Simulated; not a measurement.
Two G0W0 runs on BiP (buckled honeycomb monolayer).

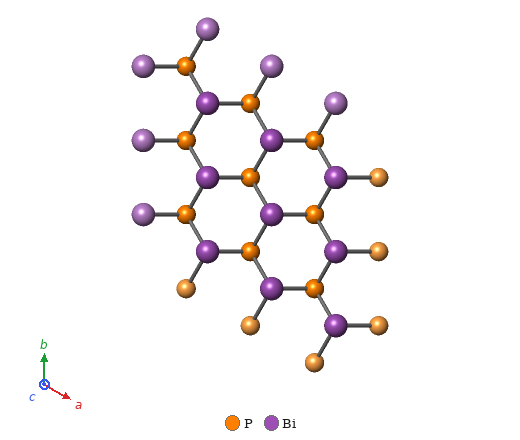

The structure (phosphorus orange, bismuth purple). 3×3×1 cells are drawn. Some periodic images of atoms are drawn too.

The cell holds 2 atoms: 1 P and 1 Bi. Cell: a = 3.817 Å, b = 3.817 Å, c = 26.200 Å, α = 90.0°, β = 90.0°, γ = 120.0°. Vacuum lies along c.

```xyz
2
Lattice="3.8174 0.0000 0.0000 -1.9087 3.3059 0.0000 0.0000 0.0000 26.2000" Properties=species:S:1:pos:R:3
P     0.0000    2.2040   12.3620
Bi    1.9087    1.1020   13.8380
```

The structure was relaxed with PBEsol. The runs that relaxed it are not among those shown. Spin-orbit coupling is left out unless a run names it.

The first (start PBEsol, 3×3×1 mesh, 297 empty bands, screening to 54 eV, PAW set soft_1 files; 4 threads of Arm Neoverse V1, shared host) gave, on its mesh: starting gap 1.38 eV, G0W0 gap 1.68 eV, mean of 1 + 4πα/V (set by the cell height) 6.42, 25 s.

Q: The second changes mesh from 3×3×1 to 9×9×1. What does it give?

It gave: starting gap 1.44 eV, G0W0 gap 2.18 eV, mean of 1 + 4πα/V (set by the cell height) 2.88, 4.1 min. The G0W0 gap moves by +0.49 eV, +0.07 eV from the start and +0.42 eV from the correction. Σc changes by −0.94 eV at the valence top and +0.68 eV at the conduction bottom, and Σx − Vxc between them by −1.19 eV.

Limits: not at the basis limit; coarse mesh for a sheet; no spin-orbit coupling.

[Paths, hosts, dates, memory and timing lines, banners, echoed tables and standing remarks are left out of the program output.]

[Logs are printed without paths, hosts, clocks, repeated set-up lines and the standing remarks that a program may print on its own settings, such as how far it seeks lower states.]

[Runs of the session that timed out or met a known fault of the program may be left out.]

[Cells called generated may have been cut or substituted from an entry of the Crystallography Open Database or the Materials Project.]

[Hosts, paths, dates, database ids (printed as entryN), source tags and the programs' standing remarks are cut or masked in the printed files.]
